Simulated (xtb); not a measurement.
## Energy and gradient calculation, with input and output: C$_{2}$H$_{6}$O$_{2}$

The run: energy and gradient calculation of C$_{2}$H$_{6}$O$_{2}$, SMILES CC(O)O. Method and program: GFN2-xTB (xtb 6.7.1).

The geometry comes from this level: PBE0-D4/def2-TZVP.

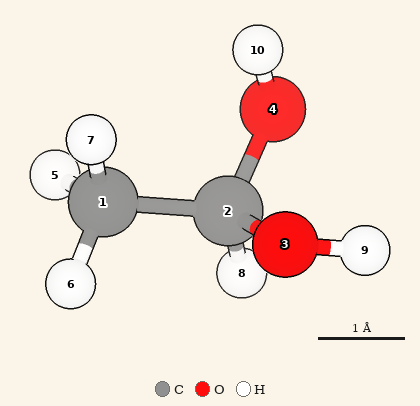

Figure 1. The input geometry (ball-and-stick view, seen at a tilt; atoms are numbered from 1 in the order of the input).

The input (struc.xyz):
```
10

C     -0.477000     0.980100    -0.151400
C     -0.101200    -0.477300    -0.059500
O      0.155000    -0.755600     1.291500
O      0.997500    -0.807800    -0.865500
H     -0.674600     1.250100    -1.189100
H     -1.364700     1.185600     0.448200
H      0.341100     1.597900     0.230000
H     -0.911500    -1.113000    -0.438100
H      0.393800    -1.685300     1.355000
H      1.724700    -0.225900    -0.618500
```

Run as:
```bash
xtb --grad --json --gfn 2 --uhf 0 --parallel 1 -- struc.xyz > run.log 2> xtb.err
```

Log:
```
* xtb version 6.7.1
   ID    Z sym.   atoms
    1    6 C      1, 2
    2    8 O      3, 4
    3    1 H      5-10

           -------------------------------------------------
          |                Calculation Setup                |
           -------------------------------------------------

          program call               : xtb --grad --json --gfn 2 --uhf 0 --parallel 1 -- struc.xyz
          coordinate file            : struc.xyz
          omp threads                :                     1

           -------------------------------------------------
          |                 G F N 2 - x T B                 |
           -------------------------------------------------

      * Hamiltonian:
        H0-scaling (s, p, d)           1.850000    2.230000    2.230000
        zeta-weighting                 0.500000
      * Dispersion:
        s8                             2.700000
        a1                             0.520000
        a2                             5.000000
        s9                             5.000000
      * Repulsion:
        kExp                           1.500000    1.000000
        rExp                           1.000000
      * Coulomb:
        alpha                          2.000000
        third order                    shell-resolved
        anisotropic                    true
        a3                             3.000000
        a5                             4.000000
        cn-shift                       1.200000
        cn-exp                         4.000000
        max-rad                        5.000000

          ...................................................
          :                      SETUP                      :
          :.................................................:
          :  # basis functions                  22          :
          :  # atomic orbitals                  22          :
          :  # shells                           14          :
          :  # electrons                        26          :
          :  max. iterations                   250          :
          :  Hamiltonian                  GFN2-xTB          :
          :  restarted?                      false          :
          :  GBSA solvation                  false          :
          :  PC potential                    false          :
          :  electronic temp.          300.0000000     K    :
          :  accuracy                    1.0000000          :
          :  -> integral cutoff          0.2500000E+02      :
          :  -> integral neglect         0.1000000E-07      :
          :  -> SCF convergence          0.1000000E-05 Eh   :
          :  -> wf. convergence          0.1000000E-03 e    :
          :  Broyden damping             0.4000000          :
          :  net charge                          0          :
          :  unpaired electrons                  0          :
          ...................................................

 iter      E             dE          RMSdq      gap      omega  full diag
   1    -15.5762279 -0.155762E+02  0.413E+00   13.64       0.0  T
   2    -15.5967195 -0.204916E-01  0.231E+00   13.30       1.0  T
   3    -15.5972005 -0.480990E-03  0.833E-01   13.41       1.0  T
   4    -15.5978134 -0.612881E-03  0.141E-01   13.38       1.0  T
   5    -15.5978401 -0.267731E-04  0.622E-02   13.40       1.0  T
   6    -15.5978417 -0.156413E-05  0.138E-02   13.41       2.3  T
   7    -15.5978419 -0.151049E-06  0.289E-03   13.41      10.9  T
   8    -15.5978419 -0.727197E-08  0.107E-03   13.41      29.4  T
   9    -15.5978419 -0.160291E-08  0.296E-04   13.41     106.7  T
  10    -15.5978419 -0.232028E-09  0.658E-05   13.41     480.5  T

   *** convergence criteria satisfied after 10 iterations ***

         #    Occupation            Energy/Eh            Energy/eV
      -------------------------------------------------------------
         1        2.0000           -0.7083097             -19.2741
       ...           ...                  ...                  ...
         7        2.0000           -0.5394349             -14.6788
         8        2.0000           -0.5315525             -14.4643
         9        2.0000           -0.4765918             -12.9687
        10        2.0000           -0.4743535             -12.9078
        11        2.0000           -0.4594068             -12.5011
        12        2.0000           -0.4426782             -12.0459
        13        2.0000           -0.4295512             -11.6887 (HOMO)
        14                          0.0632770               1.7219 (LUMO)
        15                          0.0709757               1.9313
        16                          0.1252819               3.4091
        17                          0.1328539               3.6151
        18                          0.1462460               3.9796
       ...                                ...                  ...
        22                          0.2736970               7.4477
      -------------------------------------------------------------
                  HL-Gap            0.4928283 Eh           13.4105 eV
             Fermi-level           -0.1831371 Eh           -4.9834 eV

 SCC (total)                   0 d,  0 h,  0 min,  0.005 sec
 SCC setup                      ...        0 min,  0.000 sec (  1.998%)
 Dispersion                     ...        0 min,  0.000 sec (  0.846%)
 classical contributions        ...        0 min,  0.000 sec (  0.425%)
 integral evaluation            ...        0 min,  0.001 sec ( 14.211%)
 iterations                     ...        0 min,  0.002 sec ( 50.962%)
 molecular gradient             ...        0 min,  0.001 sec ( 29.255%)
 printout                       ...        0 min,  0.000 sec (  2.027%)

         :::::::::::::::::::::::::::::::::::::::::::::::::::::
         ::                     SUMMARY                     ::
         :::::::::::::::::::::::::::::::::::::::::::::::::::::
         :: total energy             -15.468367627560 Eh    ::
         :: gradient norm              0.016498096164 Eh/a0 ::
         :: HOMO-LUMO gap             13.410539309182 eV    ::
         ::.................................................::
         :: SCC energy               -15.597840534706 Eh    ::
         :: -> isotropic ES            0.051850411376 Eh    ::
         :: -> anisotropic ES          0.000282009961 Eh    ::
         :: -> anisotropic XC         -0.000968645318 Eh    ::
         :: -> dispersion             -0.003668339449 Eh    ::
         :: repulsion energy           0.129472907147 Eh    ::
         :: add. restraining           0.000000000000 Eh    ::
         :: total charge              -0.000000000000 e     ::
         :::::::::::::::::::::::::::::::::::::::::::::::::::::

           -------------------------------------------------
          |                Property Printout                |
           -------------------------------------------------

    * Orbital Energies and Occupations

         #    Occupation            Energy/Eh            Energy/eV
      -------------------------------------------------------------
         1        2.0000           -0.7083097             -19.2741
         2        2.0000           -0.6960602             -18.9408
         3        2.0000           -0.6426356             -17.4870
         4        2.0000           -0.6141922             -16.7130
         5        2.0000           -0.5877872             -15.9945
         6        2.0000           -0.5576719             -15.1750
         7        2.0000           -0.5394349             -14.6788
         8        2.0000           -0.5315525             -14.4643
         9        2.0000           -0.4765918             -12.9687
        10        2.0000           -0.4743535             -12.9078
        11        2.0000           -0.4594068             -12.5011
        12        2.0000           -0.4426782             -12.0459
        13        2.0000           -0.4295512             -11.6887 (HOMO)
        14                          0.0632770               1.7219 (LUMO)
        15                          0.0709757               1.9313
        16                          0.1252819               3.4091
        17                          0.1328539               3.6151
        18                          0.1462460               3.9796
        19                          0.1795234               4.8851
        20                          0.2211597               6.0181
        21                          0.2438539               6.6356
        22                          0.2736970               7.4477
      -------------------------------------------------------------
                  HL-Gap            0.4928283 Eh           13.4105 eV
             Fermi-level           -0.1831371 Eh           -4.9834 eV

     #   Z          covCN         q      C6AA      α(0)
     1   6 C        3.751    -0.126    22.974     6.835
     2   6 C        3.601     0.250    17.222     6.001
     3   8 O        1.657    -0.457    21.977     6.329
     4   8 O        1.656    -0.460    22.055     6.340
     5   1 H        0.924     0.052     2.295     2.369
     6   1 H        0.924     0.059     2.212     2.326
     7   1 H        0.924     0.055     2.263     2.352
     8   1 H        0.924     0.025     2.657     2.549
     9   1 H        0.805     0.300     0.721     1.333
    10   1 H        0.805     0.301     0.716     1.330

 Mol. C6AA /au·bohr⁶  :        680.242604
 Mol. C8AA /au·bohr⁸  :      13730.953132
 Mol. α(0) /au        :         37.764835

Wiberg/Mayer (AO) data.
largest (>0.10) Wiberg bond orders for each atom

 ---------------------------------------------------------------------------
     #   Z sym  total        # sym  WBO       # sym  WBO       # sym  WBO
 ---------------------------------------------------------------------------
     1   6 C    3.993 --     2 C    1.001     5 H    0.985     6 H    0.983
                             7 H    0.982
     2   6 C    3.931 --     1 C    1.001     4 O    0.987     3 O    0.984
                             8 H    0.955
     3   8 O    1.966 --     2 C    0.984     9 H    0.894
     4   8 O    1.969 --     2 C    0.987    10 H    0.891
     5   1 H    0.997 --     1 C    0.985
     6   1 H    0.997 --     1 C    0.983
     7   1 H    0.997 --     1 C    0.982
     8   1 H    0.999 --     2 C    0.955
     9   1 H    0.910 --     3 O    0.894
    10   1 H    0.909 --     4 O    0.891
 ---------------------------------------------------------------------------

Topologies differ in total number of bonds
Writing topology from bond orders to xtbtopo.mol

molecular dipole:
                 x           y           z       tot (Debye)
 q only:        0.044       0.178      -0.002
   full:        0.121       0.128       0.010       0.448
molecular quadrupole (traceless):
                xx          xy          yy          xz          yz          zz
 q only:        1.766       0.508       1.599       0.841      -2.718      -3.365
  q+dip:        2.715       1.460       2.473       1.615      -3.432      -5.188
   full:        2.581       1.193       2.418       1.440      -3.545      -4.999

           -------------------------------------------------
          | TOTAL ENERGY              -15.468367627560 Eh   |
          | GRADIENT NORM               0.016498096164 Eh/α |
          | HOMO-LUMO GAP              13.410539309182 eV   |
           -------------------------------------------------

------------------------------------------------------------------------
------------------------------------------------------------------------
 total:
 *  cpu-time:     0 d,  0 h,  0 min,  0.016 sec
 * ratio c/w:     1.000 speedup
 SCF:
 *  cpu-time:     0 d,  0 h,  0 min,  0.005 sec
 * ratio c/w:     1.000 speedup
```

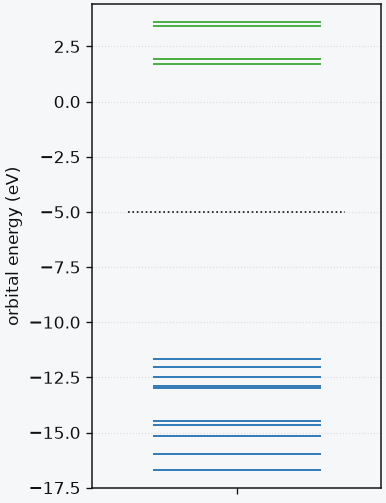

Figure 2. Orbital energies near the frontier; the dotted line parts filled from empty levels, and levels within 0.02 eV of each other stand side by side. Highest filled −11.69 eV, lowest empty 1.72 eV, 13.41 eV apart.

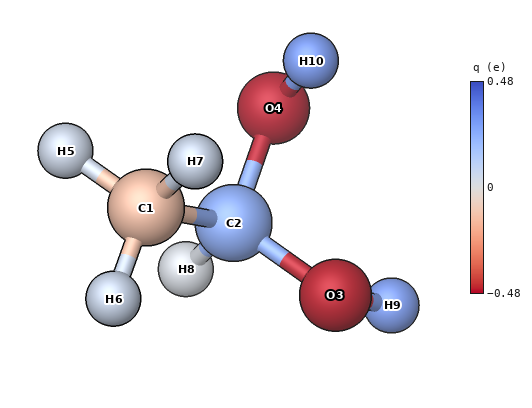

Figure 3. Mulliken charges, as the colour of each atom (ball-and-stick view, seen at a tilt; atoms are numbered from 1 in the order of the input). By element: C −0.13 to +0.25, O −0.46 and H +0.03 to +0.30 e.

Key numbers:

- outcome: converged
- electrons treated: 26
- total energy: −15.468368 hartree
- dispersion energy: −0.003668 hartree
- basis functions: 22
- largest force: 0.673 eV/Å
- HOMO: −11.69 eV
- LUMO: 1.72 eV
- dipole moment: 0.45 D
- hardware: 1 thread of Intel Xeon (Emerald Rapids), 450 GiB of memory available, shared host
- peak memory: 0.07 GiB
